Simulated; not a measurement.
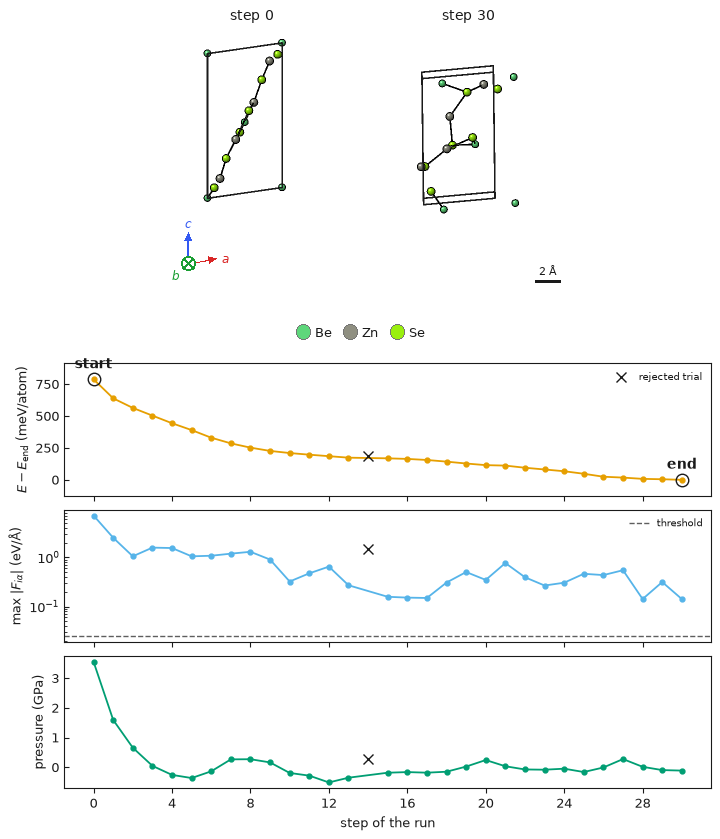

First and last geometry of a relaxation of solid BeZn$_{2}$Se$_{3}$ (a generated structure, set up in P1) (coarse preliminary run), with the history of the run. The picture is a ball-and-stick view of the cell of the calculation, seen along the b axis.

Level of theory: DFT PBE, scalar-relativistic, plane waves, PAW. (plane-wave cutoff 420 eV; k-point mesh 2 × 2 × 1; occupations gaussian; smearing width 0.1 eV; no spin polarisation; cell and atoms relaxed; force threshold 0.025 eV/Å; at most 60 steps)

What do the curves and the structures tell?

The run was cut off at its time limit before the relaxation converged, so the last structure is only a point on the way. After 29 accepted moves (30 points after the start) the energy has fallen by 788 meV per atom. Largest force component: 7.1 eV/Å at the start, 0.14 eV/Å at the end. The pressure goes from 3.55 to −0.11 GPa. The line search rejected the trial step at point 14 of the run, counted from 0. The largest move relative to the cell is that of a Zn atom, 1.73 Å along [−3 0 2]. By element the largest moves are Zn 1.73 Å, Be 1.69 Å, Se 1.50 Å. The volume changes by −16.6 %, with a 6.517 → 6.229 Å (−4.4 %), b 7.191 → 7.242 Å (+0.7 %), c 11.669 → 10.211 Å (−12.5 %), α 90.2° → 99.0°, β 82.4° → 87.7°, γ 68.8° → 68.6°. Some distances before and after: Se–Zn 5.894 → 2.454 Å, Se–Zn 5.876 → 2.457 Å, Be–Se 4.970 → 2.174 Å, Be–Se 4.873 → 2.181 Å. New near contacts form: Be–Se (4.87 → 2.18 Å), Be–Se (4.97 → 2.17 Å), Se–Zn (5.88 → 2.46 Å), Se–Zn (5.89 → 2.45 Å). Near contacts open: Be–Zn (1.83 → 2.64 Å), Se–Zn (2.81 → 4.44 Å). Among the angles between lasting bonds that change: Zn–Se–Zn 175.5° → 112.7°, Zn–Se–Zn 172.2° → 110.6°, Se–Be–Se 174.6° → 116.2°. The space group stays P1 (No. 1).

| step | E − E(0), meV/atom | largest force component, eV/Å | pressure, GPa | volume, Å³/atom | note |
| --- | --- | --- | --- | --- | --- |
| 0 | 0.00 | 7.0643 | 3.55 | 42.063 |  |
| 1 | -148.86 | 2.5006 | 1.60 | 43.128 |  |
| 2 | -224.13 | 1.0494 | 0.66 | 43.858 |  |
| 3 | -284.47 | 1.5747 | 0.05 | 44.287 |  |
| 4 | -344.31 | 1.5451 | -0.26 | 44.160 |  |
| 5 | -398.04 | 1.0485 | -0.36 | 43.965 |  |
| 6 | -457.79 | 1.0773 | -0.13 | 44.358 |  |
| 7 | -502.13 | 1.1873 | 0.27 | 44.444 |  |
| 8 | -535.68 | 1.2960 | 0.27 | 44.756 |  |
| 9 | -561.37 | 0.9010 | 0.16 | 45.130 |  |
| 10 | -578.05 | 0.3225 | -0.19 | 45.307 |  |
| 11 | -590.94 | 0.4730 | -0.28 | 44.769 |  |
| 12 | -602.59 | 0.6473 | -0.51 | 44.616 |  |
| 13 | -614.32 | 0.2705 | -0.35 | 44.084 |  |
| 14 | -600.64 | 1.4461 | 0.29 | 43.192 | rejected |
| 15 | -619.53 | 0.1578 | -0.18 | 43.371 |  |
| 16 | -624.07 | 0.1518 | -0.16 | 42.385 |  |
| 17 | -632.47 | 0.1493 | -0.18 | 40.644 |  |
| 18 | -645.38 | 0.3072 | -0.15 | 38.583 |  |
| 19 | -660.12 | 0.5026 | 0.02 | 37.002 |  |
| 21 | -676.47 | 0.7656 | 0.04 | 36.434 |  |
| 22 | -693.34 | 0.3935 | -0.07 | 35.652 |  |
| 23 | -706.92 | 0.2673 | -0.08 | 35.154 |  |
| 24 | -720.77 | 0.3050 | -0.05 | 34.871 |  |
| 25 | -740.52 | 0.4631 | -0.16 | 34.608 |  |
| 26 | -763.74 | 0.4355 | -0.01 | 34.175 |  |
| 27 | -770.52 | 0.5472 | 0.28 | 34.179 |  |
| 28 | -780.50 | 0.1420 | 0.02 | 34.281 |  |
| 29 | -783.50 | 0.3146 | -0.09 | 34.383 |  |
| 30 | -788.07 | 0.1418 | -0.11 | 35.096 |  |

Run time: the PBE cell relaxation behind this (12 atoms in its input) was stopped at its time limit after 7.8 min of wall time on one thread of Intel Xeon at 2.7 GHz, with a peak memory of 0.77 GiB. Launch command: `dft run input.yaml --threads 1 --pin off --max-ram 2560MiB --backend cpu --events-out ev --progress --plain --runs-dir out`. The host was shared, so the time is rough. The program was a development build.
